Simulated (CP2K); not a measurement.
**[NH4]+ (ammonium) at GFN1-xTB**

Aim: the vertical singlet–triplet gap of [NH4]+ (ammonium) at GFN1-xTB, from 2 runs. 

Program for the calculation: CP2K 2026.2.

10 further runs of the same task are left out: 8 that didn't finish, 2 set aside as unsound or not needed.

### 1 The structure to begin with

The species is [NH4]+ (5 atoms), meant as a singlet with charge +1. SMILES: `[NH4+]`. The shape is that of a PBE0-D4/def2-TZVP optimisation.

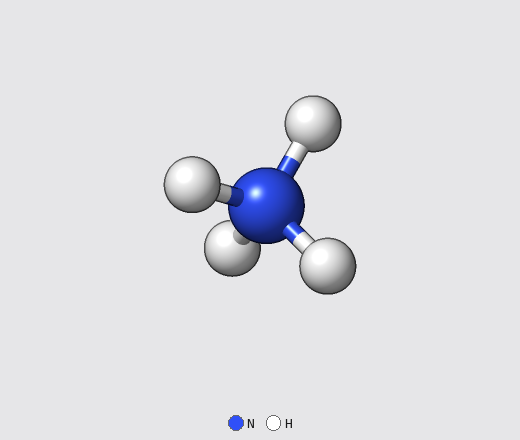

Viewed from a chosen angle; nitrogen blue, hydrogen white.

### 2 A single-point energy at GFN1-xTB

Input file molecule.inp:

```
&FORCE_EVAL
  METHOD Quickstep
  &DFT
    CHARGE 1
    MULTIPLICITY 1
    &QS
      METHOD XTB
      EPS_DEFAULT 1.0E-10
      &XTB
        GFN_TYPE 1
        CHECK_ATOMIC_CHARGES F
      &END XTB
    &END QS
    &POISSON
      PERIODIC NONE
      POISSON_SOLVER ANALYTIC
    &END POISSON
    &SCF
      SCF_GUESS ATOMIC
      EPS_SCF 1.0E-06
      MAX_SCF 100
      ADDED_MOS 4
      &DIAGONALIZATION
        ALGORITHM STANDARD
      &END DIAGONALIZATION
      &MIXING
        METHOD BROYDEN_MIXING
        ALPHA 0.3
        NBUFFER 8
      &END MIXING
    &END SCF
    &PRINT
      &MOMENTS
        PERIODIC F
        REFERENCE COM
        MAX_MOMENT 1
      &END MOMENTS
      &MO ON
        ENERGIES T
        OCCUPATION_NUMBERS T
        NDIGITS 6
        &EACH
          QS_SCF 0
        &END EACH
        ADD_LAST NUMERIC
      &END MO
      &HIRSHFELD OFF
      &END HIRSHFELD
    &END PRINT
  &END DFT
  &SUBSYS
    &CELL
      ABC [angstrom] 11.5 11.5 11.6
      PERIODIC NONE
    &END CELL
    &COORD
      UNIT bohr
      N      0.0000189     0.0000189     0.0000000
      H      0.8566695    -0.8463327     1.5136895
      H     -1.8376264     0.4085210     0.4444825
      H      0.0452400    -1.1970659    -1.5186784
      H      0.9357168     1.6348588    -0.4395125
    &END COORD
    &TOPOLOGY
      &CENTER_COORDINATES
      &END CENTER_COORDINATES
    &END TOPOLOGY
  &END SUBSYS
&END FORCE_EVAL
&GLOBAL
  PROJECT molecule
  RUN_TYPE ENERGY
  PRINT_LEVEL MEDIUM
&END GLOBAL
```

Launch:

```bash
$ OMP_NUM_THREADS=1 cp2k.psmp molecule.inp > molecule.out
```

The log of the run:

```text
CP2K| version string:                                       CP2K version 2026.2
[...]
 GLOBAL| Method name                                                        CP2K
[...]
 GLOBAL| Run type                                                         ENERGY
[...]
                             - Atoms:                                          5
[...]
                             - Spherical basis functions:                     12
[...]
 Number of electrons:                                                          8
[...]
     1 NoMix/Diag. 0.30E+00    0.0     0.02619963        -4.9068464200 -4.91E+00
[...]
    10 Broy./Diag. 0.30E+00    0.0     0.00000007        -4.9071628850 -8.92E-08
  *** SCF run converged in    10 steps ***
[...]
 TB_DIPOLE| Moment [Debye]         -0.00003914      -0.00005403      -0.00001208
 TB_DIPOLE| Derivative [a.u.]       0.00000000       0.00000000       0.00000000
[...]
 ENERGY| Total FORCE_EVAL ( QS ) energy [hartree]             -4.907162884987650
[...]
```

Wall time 0.26 s (1 thread of Arm Neoverse V2, shared host).

### 3 The triplet at the same level

Input file mol.inp:

```
&GLOBAL
 PROJECT_NAME mol
 RUN_TYPE ENERGY
 PRINT_LEVEL MEDIUM
&END

&FORCE_EVAL
 METHOD Quickstep
 &DFT
  CHARGE 1
  MULTIPLICITY 3
  LSD T
  &QS
   METHOD XTB
   EPS_DEFAULT 1.0E-10
   &XTB
    GFN_TYPE 1
    CHECK_ATOMIC_CHARGES F
   &END
  &END
  &POISSON
   PERIODIC NONE
   POISSON_SOLVER ANALYTIC
  &END
  &SCF
   SCF_GUESS ATOMIC
   EPS_SCF 1.0E-06
   MAX_SCF 40
   &OT
    MINIMIZER CG
    PRECONDITIONER FULL_SINGLE_INVERSE
   &END
   &OUTER_SCF
    EPS_SCF 1.0E-06
    MAX_SCF 10
   &END
  &END
  &PRINT
   &MOMENTS
    PERIODIC F
    REFERENCE COM
    MAX_MOMENT 1
   &END
   &MO_CUBES
    NLUMO 3
    NHOMO -1
    WRITE_CUBE F
   &END
   &HIRSHFELD OFF
   &END
  &END
 &END
 &SUBSYS
  &CELL
   ABC 11.5 11.5 11.6
   PERIODIC NONE
  &END
  &COORD
   UNIT bohr
   N      0.0000189     0.0000189     0.0000000
   H      0.8566695    -0.8463327     1.5136895
   H     -1.8376264     0.4085210     0.4444825
   H      0.0452400    -1.1970659    -1.5186784
   H      0.9357168     1.6348588    -0.4395125
  &END
  &TOPOLOGY
   &CENTER_COORDINATES
   &END
  &END
 &END
&END
```

Launch:

```bash
$ OMP_NUM_THREADS=1 cp2k.psmp -i mol.inp -o mol.out
```

The log of the run:

```text
CP2K| version string:                                       CP2K version 2026.2
[...]
 GLOBAL| Method name                                                        CP2K
[...]
 GLOBAL| Run type                                                         ENERGY
[...]
                             - Atoms:                                          5
[...]
                             - Spherical basis functions:                     12
[...]
 Number of electrons:                                                          5
[...]
     1 OT CG       0.80E-01    0.0     0.03283809        -4.4593910814 -4.46E+00
[...]
    25 OT CG       0.43E+00    0.0     0.00000094        -4.4708940938 -2.63E-11
  *** SCF run converged in    25 steps ***
[...]
 TB_DIPOLE| Moment [Debye]         -0.00002615      -0.00021311       0.00014791
 TB_DIPOLE| Derivative [a.u.]       0.00000000       0.00000000       0.00000000
[...]
 ENERGY| Total FORCE_EVAL ( QS ) energy [hartree]             -4.470894093814167
[...]
```

Wall time 0.62 s (1 thread of Arm Neoverse V2, shared host).

### 4 Summary of results

Level: GFN1-xTB.

| quantity | value |
| --- | --- |
| singlet: total energy | -4.90716 Eh |
| singlet: HOMO energy | -24.29 eV |
| singlet: LUMO energy | -12.72 eV |
| singlet: HOMO–LUMO gap | 11.57 eV |
| singlet: dispersion energy | -1.20 kJ/mol |
| triplet: total energy | -4.47089 Eh |
| triplet: HOMO energy (highest over α and β) | -13.16 eV |
| triplet: dispersion energy | -1.20 kJ/mol |
| vertical energy of the triplet above the singlet | 11.871 eV |

The method runs without spin polarisation, so open shells lack the exchange term that lowers high spin: such gaps come out too high and can have the wrong sign. At this shape the triplet lies 11.87 eV (274 kcal/mol) above the singlet.
